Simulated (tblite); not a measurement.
# C4H7ClNO: the cost of one run

Programs: tblite 0.8.0 and PySCF 2.14.0, with density-fitted response routines of our own. Each step states its level of theory. These are calculated values for one molecule in the gas phase, unless marked as measured. Atoms are numbered from 0 throughout.

**1. The starting structure**

14 atoms, charge 0, multiplicity 2; geometry from: force field or distance geometry start.

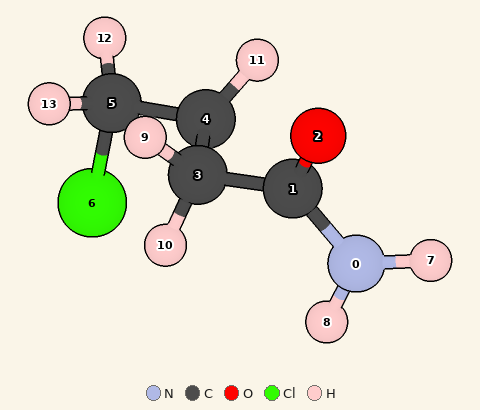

As it starts; nitrogen light blue, carbon dark grey, oxygen red, chlorine green, hydrogen pink, atoms numbered.

**2. Geometry optimisation with GFN2-xTB**

What the job is given:

```
{"job": {"kind": "relax", "xc": "GFN2-xTB", "basis": "xTB"}, "charge": 0, "multiplicity": 2}
N     -2.370900     0.707400     0.246300
C     -1.567600    -0.419700     0.602500
O     -2.118300    -1.545000     0.675700
C     -0.112800    -0.245100     0.893300
C      0.716300    -0.199700    -0.337100
C      2.168800    -0.055300    -0.064600
Cl     2.522900     1.695600     0.006100
H     -3.286600     0.578200    -0.266500
H     -2.025900     1.663500     0.517100
H      0.267900    -1.073100     1.551200
H      0.058600     0.694500     1.444900
H      0.423200    -0.856500    -1.152500
H      2.855100    -0.482300    -0.798200
H      2.468600    -0.462900     0.939600
```

Started as:

```
> OMP_NUM_THREADS=1 python probes_run.py task.json out
```

One launch serves the whole session: the jobs run in the order shown.

**Question.** How long does this first job take on 1 thread of Intel Xeon Platinum 8259CL at 2.50GHz, shared host?

About 1.6 s.
